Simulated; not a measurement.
System: CmSi, space group Pm-3m (No. 221), 4 atoms in the cell, CsCl type.

```yaml
crystal:
  lattice:
    - [3.59659, 0.00000, 3.59659]
    - [0.00000, 3.59659, 3.59659]
    - [0.00000, 0.00000, 7.19318]
  atoms:
    - { symbol: Cm, position: [0.00000, 0.00000, 0.00000] }
    - { symbol: Si, position: [0.50000, 0.50000, 0.75000] }
    - { symbol: Cm, position: [0.00000, 0.00000, 0.50000] }
    - { symbol: Si, position: [0.50000, 0.50000, 0.25000] }
```

Method: DFT PBE+U, scalar-relativistic, plane waves, PAW, Ueff = 4 eV on Cm f, spin-polarised, 8×8×4 k mesh, Gaussian smearing of 0.05 eV.

How will the Cm f shell be filled?

Counting eigenvalues over 0.6 as filled, Cm (atom A) has 7 filled f states (f⁷), 7 up and 0 down; the eigenvalues sum to 7.1; Cm (atom B) has 7 filled f states (f⁷), 0 up and 7 down; the eigenvalues sum to 7.1. The small eigenvalues come from mixing with neighbours' orbitals.

The run may have settled in a state above the lowest, so this need not be the ground state. The structure was built from a prototype or by substitution, so it need not be a known phase. Spin-orbit coupling is left out, which matters for Cm.

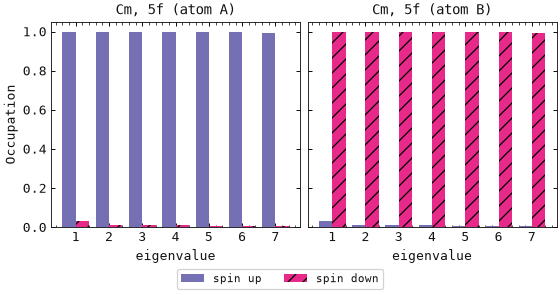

Eigenvalues of the local occupation matrix of the f shell, one panel for each unlike atom (Löwdin-orthogonalised atomic projectors).

Timing: the PBE+U single point behind this (4 atoms in its input) took 8.5 s (wall time) on 2 threads (processor not recorded). The program was a development build.
